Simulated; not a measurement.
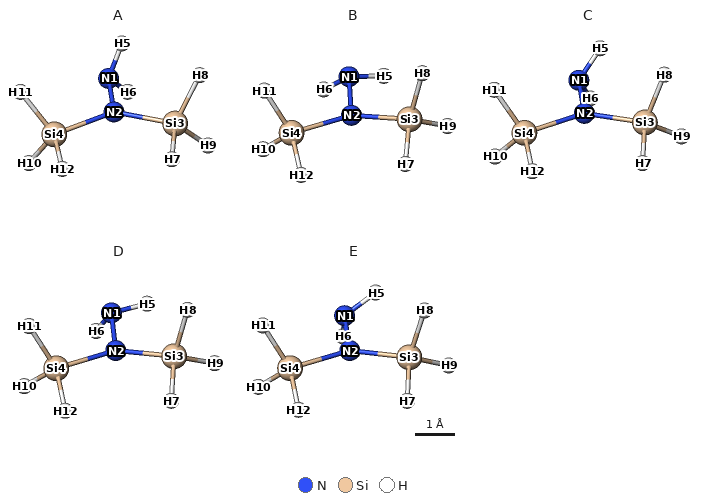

5 geometries from one relaxation of Si2N2H8, in shuffled order. Style: ball-and-stick. Shown from a free direction.

The run was meant to prepare an end point of a later path (torsion) calculation, from a guessed geometry; whether the relaxed structure still is that end point isn't judged here.

Level of theory: RHF/def2-SVP. (no spin polarisation; force threshold 0.015 eV/Å; at most 40 steps)

### Put them in the order of the run, from the start to the converged end.

B, D, E, C, A. They are steps 0, 3, 5, 7, 13, at +40.7 kJ/mol, +29.3 kJ/mol, +16.9 kJ/mol, +3.75 kJ/mol relative to the last. After 13 geometry steps the energy has fallen by 40.7 kJ/mol. The largest force component goes from 0.61 to 0.0022 eV/Å. The largest move after the best rigid fit is that of H5, 1.29 Å. Largest moves by element: H 1.29 Å, Si 0.19 Å, N 0.15 Å. Near-neighbour distances that change, for instance: N1–N2 1.451 → 1.422 Å, Si3–H7 1.457 → 1.478 Å, Si3–H8 1.465 → 1.485 Å, N1–H5 1.019 → 1.005 Å. Among the angles between lasting bonds that change: N2–Si4–H10 104.8° → 111.3°, Si3–N2–Si4 127.6° → 131.8°, N2–Si3–H7 105.2° → 109.1°. Among other motions, groups turn about N1–N2 by about 85°.

Cost: the run behind this (12 atoms in its input) took 37 s (wall time) on one thread of Intel Xeon 6975P-C (Granite Rapids). Command: `dft run input.yaml --threads 1 --pin off --max-ram 2048MiB --backend cpu --events-out ev --progress --plain --runs-dir out`. The host was shared with other jobs. The program was a development build.
